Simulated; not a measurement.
Single-point calculation, with input and output: BiB2P

- system: BiB2P (P-4m2, 4 atoms in the cell)
- method: DFT, r2SCAN, dispersion d3bj, plane waves, PAW, no spin polarisation

The structure was built on a prototype by a generator; it need not be a known phase. The geometry comes from this level: r2SCAN. It belongs to a series of runs on one base structure; here: hamiltonian.dispersion = d3bj.

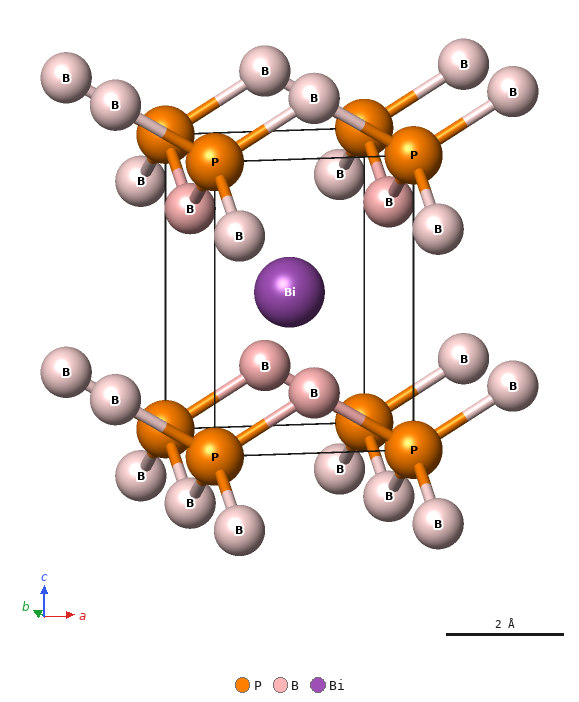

*The structure as given in the input (ball-and-stick view of the cell of the calculation, seen slightly off an axis; neighbours outside the cell are drawn fainter). An atom can appear more than once, as a periodic image.*

## Results in brief

| quantity | value |
| --- | --- |
| outcome | converged |
| space group (tolerance 0.01 Å) | P-4m2 (115) |
| electrons treated | 26 |
| free energy | −13482.5290 eV |
| Fermi energy | 11.076 eV |
| band gap | none (metallic) |
| pressure | −1.61 GPa |
| largest force (length of the vector) | 0.002 eV/Å |
| hardware | 4 threads of Arm Neoverse V2, 24 GiB of memory available, shared host |
| wall time | 2.7 s (CPU time 9.5 s) |
| peak memory | 0.47 GiB |

## Notes

Settings chosen away from the usual ones: hamiltonian.dispersion = d3bj. Notes on the run: the dispersion correction has no parameters fitted for this combination and takes those fitted for r2SCAN with other terms. Spin–orbit coupling is left out, which matters for Bi.

## Input
```yaml
crystal:
  lattice:
    - [3.500851057, 0.0, 0.0]
    - [0.0, 3.500851057, 0.0]
    - [0.0, 0.0, 5.0849639769]
  atoms:
    - { symbol: P, position: [0.0, 0.0, 0.0] }
    - { symbol: B, position: [0.0, 0.5, 0.7953522901] }
    - { symbol: Bi, position: [0.5, 0.5, 0.5] }
    - { symbol: B, position: [0.5, 0.0, 0.2046477099] }
kpoints:
  mp_grid: { grid: [6, 6, 4] }
hamiltonian:
  xc: r2scan
  dispersion: d3bj
scf:
  occupations: { method: fermi_dirac, width: 0.02 }
  n_extra_bands: 5
output:
  forces: true
  stress: true
  eigenvalues: true
```

Launch command:
```bash
dft run input.yaml --threads 4 --pin off --max-ram 3686MiB --backend cpu --events-out ev --progress --plain --runs-dir out
```

## What the program printed
```
Warning: the engine holds no damping parameters fitted to this dispersion correction and functional, so the run takes those fitted to r2scan beside the three-body term, which d3bj leaves out (hamiltonian.dispersion, under Limitations)
scf.n_extra_bands = 5 over 13 filled bands (N_el = 26.0): the run solves 18 bands
Engine: dft, aarch64-unknown-linux-gnu
Pseudopotentials: kind: paw
Pseudopotential: P, paw, valence charge 5, recommended cutoff 500 eV (meta_gga), P.paw
Pseudopotential: B, paw, valence charge 3, recommended cutoff 500 eV (meta_gga), B.paw
Pseudopotential: Bi, paw, valence charge 15, recommended cutoff 500 eV (meta_gga), Bi.paw
Functional definition: r2SCAN
  parameter k0 = 0.174
  parameter k1 = 0.065
  parameter a1 = 4.9479
  exchange = r2scan_x(k0 = k0, k1 = k1, a1 = a1)
  correlation = r2scan_c
Crystal: 4 atoms, lattice volume = 62.321 Å³
Basis set: ecut = 500 eV, 1579 PW (Γ), exchange–correlation on 108×108×160 points (64 copies of the dense FFT grid, shifted against one another)
Bands: 18, of which v1, the nominal top of the filled ones, is band 13 counted from 1 (12 counted from 0)
Symmetry: 8 space group operations
Space group: P-4m2 (ITA 115), of the structure as read, at distance tolerance 4.0e-5 Å
k-points: 30 of 144 (time reversal used)
Non-local potential: P, projectors of the file, l = 0: 2, l = 1: 2, l = 2: 2
Non-local potential: B, projectors of the file, l = 0: 2, l = 1: 2, l = 2: 1
Non-local potential: Bi, projectors of the file, l = 0: 2, l = 1: 2, l = 2: 2, l = 3: 2
PAW form: soft (Blöchl's): semilocal exchange-correlation on the pseudo side does not see the compensation charge
PAW frozen core: P, regenerated for the run's functional (the file was generated under x = pbe(κ = 0.804, μ = 0.2195149727645171), c = pbe(β = 0.06672455060314922))
PAW frozen core: B, regenerated for the run's functional (the file was generated under x = pbe(κ = 0.804, μ = 0.2195149727645171), c = pbe(β = 0.06672455060314922))
PAW frozen core: Bi, regenerated for the run's functional (the file was generated under x = pbe(κ = 0.804, μ = 0.2195149727645171), c = pbe(β = 0.06672455060314922))
PAW one-centre angular grid: P, 302 points (default); XC on 160 Gauss nodes
PAW one-centre angular grid: B, 302 points (default); XC on 160 Gauss nodes
PAW one-centre angular grid: Bi, 590 points (default); XC on 160 Gauss nodes
Initial density: superposition of atomic densities (neutral atoms: chi_scale 0, normalization atom), corrected by the library's trained network
Initial wavefunctions: pseudopotential atomic-orbital guess
Functional: x = r2scan, c = r2scan; τ floored in thin density (d = 2e-4 eV/Å³)
SCF iter   1: F=—  HF=-13482.477195 eV  |F-HF|=—  |Δ(HF+E_count)|=         —  Δρ=5.47e-3  dr2=2.08e-2  dr2_τ=1.79e-1  ethr=1.77e-3  ⟨swp⟩=7.2  Hψ=3331  notcnv=0
preconditioner: auto → Kerker (q_TF=auto, 2.358 Å⁻¹)  [metal: Δε(μ)=0.000 eV  Ē_g=10.665 eV  σ=0.020 eV  W_gap=0.00  n_scr=14 (ndim 8)  ℏωp=18.8 eV  f_vac=0.000  D(μ)=0.35/eV (n_scr^D=0)]
SCF iter   2: F=—  HF=-13482.529824 eV  |F-HF|=—  |Δ(HF+E_count)|=   5.26e-2  Δρ=3.60e-3  dr2=7.78e-3  dr2_τ=7.39e-5  ethr=7.99e-5  ⟨swp⟩=2.9  Hψ=1212  notcnv=0  defer=27
SCF iter   3: F=—  HF=-13482.529018 eV  |F-HF|=—  |Δ(HF+E_count)|=   8.06e-4  Δρ=5.67e-4  dr2=3.27e-4  dr2_τ=3.09e-5  ethr=2.99e-5  ⟨swp⟩=2.3  Hψ=852  notcnv=0  defer=27
SCF iter   4: F=—  HF=-13482.529031 eV  |F-HF|=—  |Δ(HF+E_count)|=   1.32e-5  Δρ=2.40e-4  dr2=5.50e-5  dr2_τ=1.23e-6  ethr=1.26e-6  ⟨swp⟩=2.7  Hψ=889  notcnv=0  defer=27
SCF iter   5: F=—  HF=-13482.529023 eV  |F-HF|=—  |Δ(HF+E_count)|=   8.36e-6  Δρ=5.83e-5  dr2=3.68e-6  dr2_τ=1.63e-7  ethr=2.12e-7  ⟨swp⟩=2.7  Hψ=749  notcnv=0  defer=27
SCF iter   6: F=—  HF=-13482.529024 eV  |F-HF|=—  |Δ(HF+E_count)|=   6.56e-7  Δρ=1.77e-5  dr2=4.12e-7  dr2_τ=2.34e-8  ethr=1.42e-8  ⟨swp⟩=2.2  Hψ=769  notcnv=0  defer=27
SCF iter   7: F=-13482.529024 eV  HF=-13482.529024 eV  |F-HF|=7.98e-9  |Δ(HF+E_count)|=   3.14e-8  Δρ=5.98e-6  dr2=3.68e-8  dr2_τ=7.83e-10  ethr=3.85e-10  ⟨swp⟩=11.2  Hψ=2808  notcnv=0
SCF 1 converged in 7 iterations: F = -13482.529024 eV  dr2 = 3.68e-8
  greatest PAW one-centre occupation: 0.985 electrons in one spin orbital (limit 2), on the Bi atom at site 2 (counted from 0), in its partial waves of l = 2
```

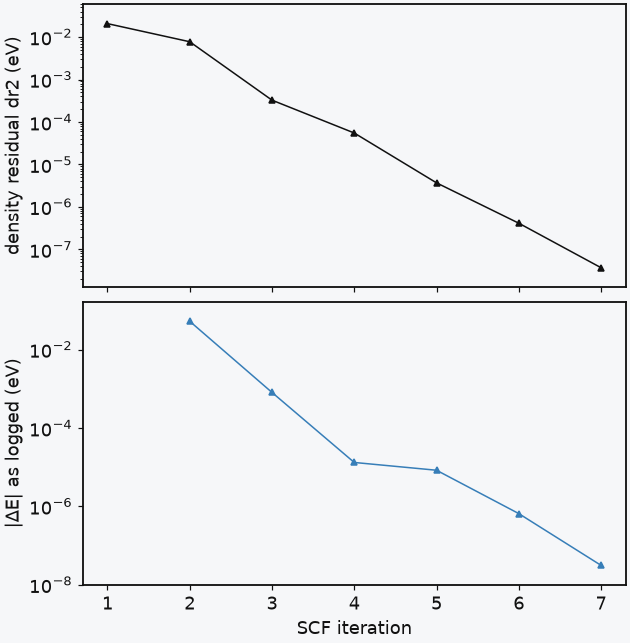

*Convergence of the self-consistent field: density residual dr2 and size of the energy change against the SCF iteration.*

The residual falls at every step.

```
SCF converged after 7 iterations
Free energy (F): -13482.529024 eV
Harris-Foulkes:  -13482.529024 eV  (|F-HF|=7.98e-9)
Internal energy: -13482.528634 eV  (E = F + TS)
E sigma→0 (E₀):  -13482.528829 eV
Entropy (-TS):   -0.000390 eV (-0.097 meV/atom)
Fermi energy:    11.076017 eV
--- Per-component energies (eV) ---
  E_band       = -66.685040
  E_kinetic    = 467.804390
  E_local      = -1661.304307  (includes V_loc(G=0)·N_el)
  E_nonlocal   = 616.019769
  E_hartree    = 553.080080
  E_xc         = -260.044685
  E_vxc        = -300.971085  (∫ρ·V_xc dr)
  E_paw        = -11426.451835  (= ΣΔE_a)
  E_vpaw       = -311.618728  (= ΣTr[D̂ρ^β])
  E_aug_tail   = -0.000279  (compensation charges beyond the density's cutoff)
  E_vtau       = 17.221138  (kinetic-family band-sum trace: ∫τ·v_τ [+ j·A + Jᵃ·Aᵃ] dr)
  E_ewald      = -1771.750810
  E_disp       = -0.628777  (pairwise vdW)
  E_core_change = 0.747821  (= ΣΔE_core)
  E_smearing   = -0.000390  (= −TS)
  E_closure    = 0.000000  (closes the sum)
  Σ components = -13482.529024   (vs F -13482.529024, Δ=0.00e0)
--- Forces (eV/Å), atoms counted from 1 ---
  atom   1  P      0.00000000     0.00000000     0.00000000
  atom   2  B     -0.00000000     0.00000000    -0.00186646
  atom   3  Bi     0.00000000     0.00000000     0.00000000
  atom   4  B     -0.00000000     0.00000000     0.00186646
  max |Σ_I F_I| component: 9.71e-17 eV/Å
--- Stress (GPa, compression-positive) ---
       -1.617710       0.000000      -0.000000
        0.000000      -1.617710       0.000000
       -0.000000       0.000000      -1.582648
  P = ⅓ Tr σ = -1.6060 GPa (-16.060 kbar)
--- Band table (eV; the first three rows and the last of 30) ---
  k-point 0: bands = ["-13.1173", "-12.9250", "-12.9250", "-12.9091", "-12.8501", "-5.0481", "-0.9951", "1.7089", "6.0684", "6.0684", "10.0969", "11.0760", "11.0760", "11.6822", "12.0345", "13.7781", "13.9929", "13.9929"]
  k-point 1: bands = ["-13.1173", "-12.9256", "-12.9256", "-12.9069", "-12.8501", "-4.7184", "-2.2302", "3.3753", "6.2919", "6.2919", "8.7778", "10.0609", "10.0609", "11.2874", "12.2368", "14.6769", "14.9357", "15.4507"]
  k-point 2: bands = ["-13.1174", "-12.9263", "-12.9263", "-12.9047", "-12.8501", "-3.8131", "-3.6743", "5.8729", "6.3500", "6.5875", "6.5875", "9.2655", "9.2655", "11.2168", "12.3398", "15.0677", "15.4452", "17.5017"]
  k-point 29: bands = ["-12.9961", "-12.9961", "-12.9605", "-12.8245", "-12.8157", "-1.1140", "-0.1293", "2.0958", "2.0958", "5.2730", "5.2730", "5.3246", "5.7081", "15.6511", "15.7144", "15.7144", "16.3906", "16.5430"]
```
